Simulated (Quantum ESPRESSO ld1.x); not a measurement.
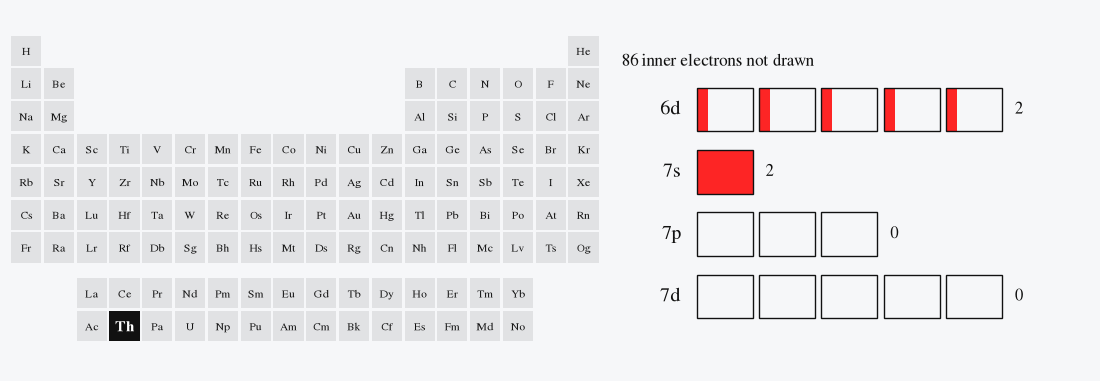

**Figure 1.** Left, the place of thorium in the periodic table; right, the outer shells as the input fills them: a box for each of the 2l + 1 orbitals, shaded by the share of the shell that is filled, with the electron count at the right.

Atomic calculation, with input and output: Th

- system: the neutral thorium atom in the configuration [Rn] 6d2 7s2.
- method: scalar-relativistic Kohn-Sham, revPBE, spin-unpolarised, spherical densities, point nucleus (Quantum ESPRESSO ld1.x 7.5)

## Input file
```
 &input
    zed=90.0,
    iswitch=1,
    rel=1,
    dft='REVPBE',
    config='[Rn] 6d2 7s2 7p0 7d0',
    verbosity='high',
    prefix='ld1',
    max_out_wfc=37,
    file_charge='ld1.rho',
 /
```

Hardware: 1 CPU thread, shared host.

## Output
```
     Program LD1 v.7.5 starts

     --------------------------- All-electron run ----------------------------

     scalar relativistic calculation

     atomic number is 90.00
     dft =REVPBE   lsd =0 sic =0 latt =0  beta=0.20 tr2=1.0E-14
     Exchange-correlation= REVPBE
                           (   1   4   4   4   0   0   0)
     mesh =2139 r(mesh) =  99.90206 a.u. xmin = -8.00 dx = 0.00800
     1 Ry =  13.60569312 eV, c = 137.03599908

     n l     nl                  e(Ry)          e(Ha)          e(eV)
     1 0     1S 1( 2.00)   -8089.718674071   -4044.859337036-110066.2297308
     2 0     2S 1( 2.00)   -1500.098156044    -750.049078022 -20409.8751655
     2 1     2P 1( 6.00)   -1254.596648210    -627.298324105 -17069.6569887
     3 0     3S 1( 2.00)    -375.974150088    -187.987075044  -5115.3889083
     3 1     3P 1( 6.00)    -307.465813103    -153.732906552  -4183.2854989
     4 0     4S 1( 2.00)     -94.536647380     -47.268323690  -1286.2366131
     4 1     4P 1( 6.00)     -72.150035117     -36.075017558   -981.6512366
     3 2     3D 1(10.00)    -246.221197147    -123.110598574  -3350.0100488
     5 0     5S 1( 2.00)     -20.817536761     -10.408768380   -283.2370167
     5 1     5P 1( 6.00)     -14.004972227      -7.002486113   -190.5473543
     4 2     4D 1(10.00)     -48.996299907     -24.498149954   -666.6286207
     6 0     6S 1( 2.00)      -3.369111195      -1.684555598    -45.8390930
     5 2     5D 1(10.00)      -6.679217115      -3.339608558    -90.8753784
     4 3     4F 1(14.00)     -24.207771523     -12.103885761   -329.3635105
     6 1     6P 1( 6.00)      -1.712485371      -0.856242686    -23.2995504
     6 2     6D 1( 2.00)      -0.224053355      -0.112026677     -3.0484012
     7 0     7S 1( 2.00)      -0.320915380      -0.160457690     -4.3662762
     7 1     7P 1( 0.00)      -0.089784549      -0.044892274     -1.2215810
     7 2     7D 1( 0.00)       0.000000000       0.000000000      0.0000000

     final scf error:  6.4E-15 reached in  36 iterations

     Etot =  -52896.229793 Ry,  -26448.114897 Ha, -719689.869931 eV

     Ekin =   61734.707267 Ry,   30867.353634 Ha,  839943.482114 eV
     Encl = -133471.271264 Ry,  -66735.635632 Ha,-1815969.157553 eV
     Eh   =   19748.216739 Ry,    9874.108369 Ha,  268688.176672 eV
     Exc  =    -907.882535 Ry,    -453.941268 Ha,  -12352.371164 eV

     normalization and overlap integrals

     s(1S/1S) =  1.000000  <r> =   0.0141  <r2> =    0.0003  r(max) =   0.0085
     s(1S/2S) = -0.051335
     s(1S/3S) = -0.022465
     s(1S/4S) = -0.011363
     s(1S/5S) = -0.005620
     s(1S/6S) = -0.002528
     s(1S/7S) = -0.000871
     s(2S/2S) =  1.000000  <r> =   0.0592  <r2> =    0.0042  r(max) =   0.0500
     s(2S/3S) = -0.014741
     s(2S/4S) = -0.007090
     s(2S/5S) = -0.003465
     s(2S/6S) = -0.001555
     s(2S/7S) = -0.000535
     s(2P/2P) =  1.000000  <r> =   0.0549  <r2> =    0.0037  r(max) =   0.0423
     s(2P/3P) = -0.011168
     s(2P/4P) = -0.005119
     s(2P/5P) = -0.002388
     s(2P/6P) = -0.000968
     s(2P/7P) = -0.000258
     s(3S/3S) =  1.000000  <r> =   0.1527  <r2> =    0.0267  r(max) =   0.1414
     s(3S/4S) = -0.005256
     s(3S/5S) = -0.002469
     s(3S/6S) = -0.001099
     s(3S/7S) = -0.000378
     s(3P/3P) =  1.000000  <r> =   0.1565  <r2> =    0.0284  r(max) =   0.1437
     s(3P/4P) = -0.004330
     s(3P/5P) = -0.001942
     s(3P/6P) = -0.000781
     s(3P/7P) = -0.000208
     s(4S/4S) =  1.000000  <r> =   0.3316  <r2> =    0.1240  r(max) =   0.3148
     s(4S/5S) = -0.001796
     s(4S/6S) = -0.000779
     s(4S/7S) = -0.000267
     s(4P/4P) =  1.000000  <r> =   0.3565  <r2> =    0.1442  r(max) =   0.3356
     s(4P/5P) = -0.001444
     s(4P/6P) = -0.000567
     s(4P/7P) = -0.000151
     s(3D/3D) =  1.000000  <r> =   0.1422  <r2> =    0.0236  r(max) =   0.1167
     s(3D/4D) = -0.003182
     s(3D/5D) = -0.001255
     s(3D/6D) = -0.000342
     s(3D/7D) =  0.000000
     s(5S/5S) =  1.000000  <r> =   0.6972  <r2> =    0.5431  r(max) =   0.6572
     s(5S/6S) = -0.000506
     s(5S/7S) = -0.000171
     s(5P/5P) =  1.000000  <r> =   0.7848  <r2> =    0.6909  r(max) =   0.7351
     s(5P/6P) = -0.000361
     s(5P/7P) = -0.000095
     s(4D/4D) =  1.000000  <r> =   0.3707  <r2> =    0.1581  r(max) =   0.3383
     s(4D/5D) = -0.001039
     s(4D/6D) = -0.000278
     s(4D/7D) =  0.000000
     s(6S/6S) =  1.000000  <r> =   1.5346  <r2> =    2.6279  r(max) =   1.4165
     s(6S/7S) = -0.000095
     s(5D/5D) =  1.000000  <r> =   0.9286  <r2> =    0.9790  r(max) =   0.8354
     s(5D/6D) = -0.000169
     s(5D/7D) =  0.000000
     s(4F/4F) =  1.000000  <r> =   0.3702  <r2> =    0.1610  r(max) =   0.2953
     s(6P/6P) =  1.000000  <r> =   1.8773  <r2> =    3.9610  r(max) =   1.6756
     s(6P/7P) = -0.000048
     s(6D/6D) =  1.000000  <r> =   3.1469  <r2> =   11.7193  r(max) =   2.4210
     s(6D/7D) =  0.000000
     s(7S/7S) =  1.000000  <r> =   4.0664  <r2> =   18.6685  r(max) =   3.5261
     s(7P/7P) =  1.000000  <r> =   6.0832  <r2> =   42.6486  r(max) =   4.8949
     s(7D/7D) =  0.000000  <r> =   0.0000  <r2> =    0.0000  r(max) =  99.9021

     ------------------------ End of All-electron run ------------------------
```

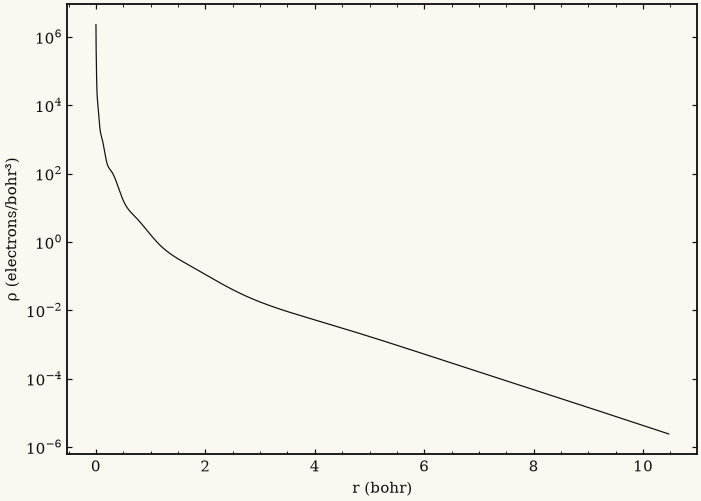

**Figure 2.** The electron density ρ(r) on a logarithmic scale. The density falls from 2.3×10⁶ electrons/bohr³ at the inner end (r = 0.00056 bohr) to 0.001 at r = 5.46 bohr, a common measure of the size of an atom or ion. The steps in the slope mark the shells; the radial density has its minima at 0.018, 0.077 and 0.22 bohr.

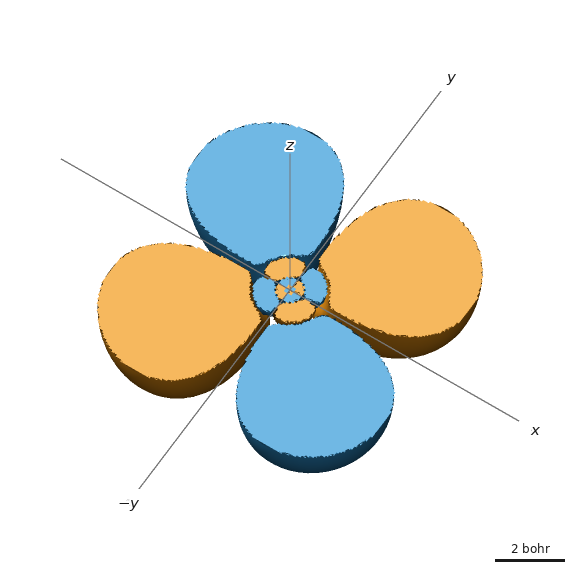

**Figure 3.** One occupied orbital is shown. The surface of constant |ψ| that holds about 90 % of the electron is drawn, orange where ψ is positive and blue where it is negative, with the half in front of the xy plane cut away and the cut face painted. The radial function comes from the spherical calculation and is multiplied by a real spherical harmonic; the overall sign is chosen so that the largest lobe of P(r) is positive; at the scalar-relativistic level it is the large component. It is 6d(xy). It has the nodal planes xz and yz and 3 radial nodes, at r = 0.160, 0.430 and 1.13 bohr; only the outer 2 can be made out at this scale. The outermost maximum of P² lies at 2.42 bohr, ⟨r⟩ = 3.15 bohr, 90 % of the charge lies within 4.89 bohr, and the eigenvalue is −3.05 eV, with 2 electrons in the shell.

## Results in brief

```tsv
quantity	value
outcome	converged
total energy	−26448.1149 hartree
kinetic energy	30867.3536 hartree
electron–nucleus energy	−66735.6356 hartree
Hartree energy	9874.1084 hartree
exchange–correlation energy	−453.941267 hartree
radius at density 0.001 e/bohr³	5.46 bohr
SCF iterations	36
wall time	0.98 s
```
